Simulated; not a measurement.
# Work function of Y(0001) under Si

LDA in the unnamed code; the work function is that of the covered face.

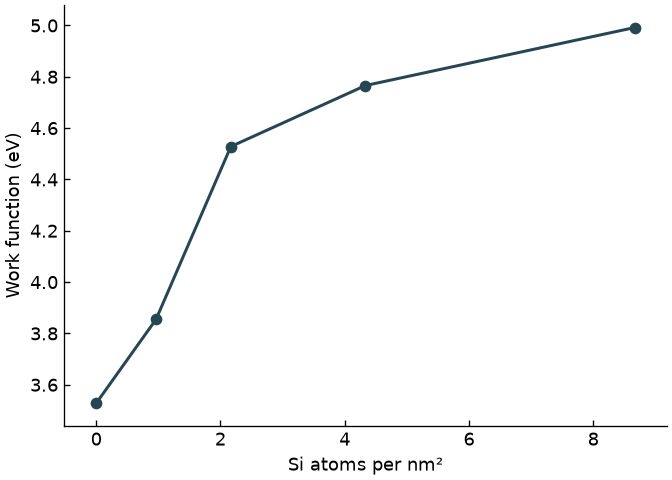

The clean face has 3.53 eV. With Si the work function rises to 4.99 eV at 8.7 per nm², the densest layer that was run. Si was placed in hcp hollows in every run. Whether layers this dense form on the real surface, or with other sites, isn't tested.

```
Si per nm²  work function (eV)
      0.00                3.53
      0.96                3.85
      2.17                4.53
      4.33                4.77
      8.67                4.99
```

Values given without a source come from calculations.

Wall times in the study that this comes from, which may hold more runs than are used here (unnamed code, LDA, cutoff 420 eV), all on 4 threads of Intel Xeon Platinum 8259CL at 2.50GHz (Skylake/Cascade Lake), shared host:

| run | formula | atoms | k-mesh | wall time |
| --- | --- | --- | --- | --- |
| relaxation of atoms | Y | 4 | 10×10×1 | 18 s |
| relaxation of atoms | Y36Si | 37 | 4×4×1 | 36 min |
| relaxation of atoms and DOS | Y16Si | 17 | 5×5×1 | 4.7 min |
| relaxation of atoms and DOS | Y8Si | 18 | 5×5×1 | 7.1 min |
| relaxation of atoms | Y4Si | 5 | 10×10×1 | 47 s |
